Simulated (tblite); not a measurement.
## Frequency calculation, with input and output: C3H10GaO (charge −1)

- system: C3H10GaO, charge −1
- method: GFN2-xTB harmonic vibrations, gas phase (tblite 0.8.0)

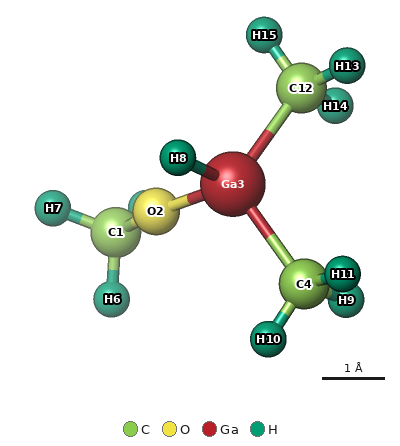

Figure 1. The input geometry (ball-and-stick view, seen at a tilt; atoms are numbered from 1 in the order of the input). Sticks mark near contacts. Bond lengths as drawn: C–Ga 2.06 Å, C–H 1.10 Å, C–O 1.38 Å, Ga–H 1.58 Å and Ga–O 1.79 Å.

## The input
```
{"job": {"kind": "ir", "xc": "GFN2-xTB", "basis": "xTB"}, "charge": -1, "multiplicity": 1}
C     -2.188326    -0.302040     0.548207
O     -1.042084     0.278647     0.052514
Ga     0.549505     0.549408    -0.712415
C      2.062856    -0.093896     0.531063
H     -2.458162    -1.224947     0.010486
H     -2.082208    -0.562229     1.614843
H     -3.044343     0.389258     0.461930
H      0.542762     2.123453    -0.848567
H      2.124060    -1.190512     0.567575
H      1.938037     0.240163     1.568507
H      3.052218     0.256886     0.213281
C      0.615470    -0.378961    -2.552297
H      1.544657    -0.195029    -3.104054
H      0.531631    -1.469856    -2.449150
H     -0.202512    -0.072159    -3.216354
```

The first line tells a small driver script what to run in tblite; the rest is the geometry in Å.

Hardware: 1 CPU thread, shared host.

Launched with:
```bash
OMP_NUM_THREADS=1 python <driver script> task.json out
```

## Output
```
mode    cm-1     km/mol
  1      43.1      6.68
  2      59.2      1.14
  3      63.8      2.90
  4      96.4      0.03
  5     104.8      0.08
  6     124.1      0.11
  7     145.5      5.04
  8     151.9      6.40
  9     367.5     60.58
 10     448.4     62.06
 11     455.8     42.93
 12     482.3     74.62
 13     545.0     66.34
 14     560.5     67.41
 15     626.6    149.60
 16     670.9    316.65
 17     686.8    275.60
 18    1112.1    260.79
 19    1154.3      0.39
 20    1158.5      0.33
 21    1320.7     17.43
 22    1327.7      0.60
 23    1434.7     24.46
 24    1506.6      4.64
 25    1509.7     20.98
 26    1510.4    120.65
 27    1510.7     42.58
 28    1512.3      1.32
 29    1513.6     13.81
 30    1527.4    359.32
 31    2789.6    140.51
 32    2798.5    131.51
 33    2847.0    148.95
 34    2869.3     18.65
 35    2875.9    256.16
 36    2889.4     71.73
 37    2895.4    177.06
 38    2910.3     72.95
 39    2913.2     77.72
ZPE 296.195  H(298)-E 326.881  G(298)-E 203.334 kJ/mol  S 414.38 J/(mol K)
```

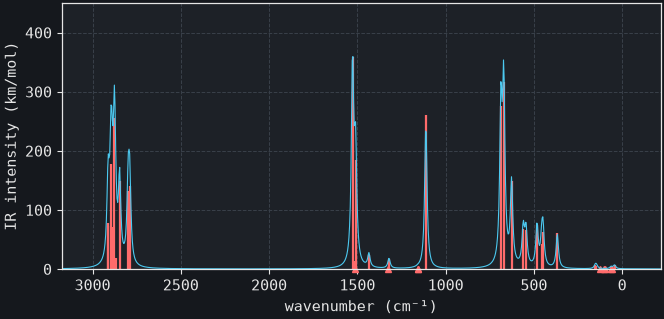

Figure 2. Harmonic infrared spectrum, unscaled: sticks (degenerate modes added up, dark ones marked on the axis) with a Lorentzian envelope of 16 cm⁻¹ full width, scaled to the tallest stick. 39 modes from 43 to 2913 cm⁻¹, none imaginary. The strongest line is at 1527 cm⁻¹ (359 km/mol).

## Results in brief

- outcome: converged
- total energy: −462.6952 eV
- zero-point energy: 70.7920 kcal/mol
- peak memory: 0.31 GiB

The GFN2-xTB harmonic vibrations run behind this (15 atoms in its input) took 0.32 s on one thread of Arm Neoverse V2. The machine was shared with other jobs, which can slow a run.
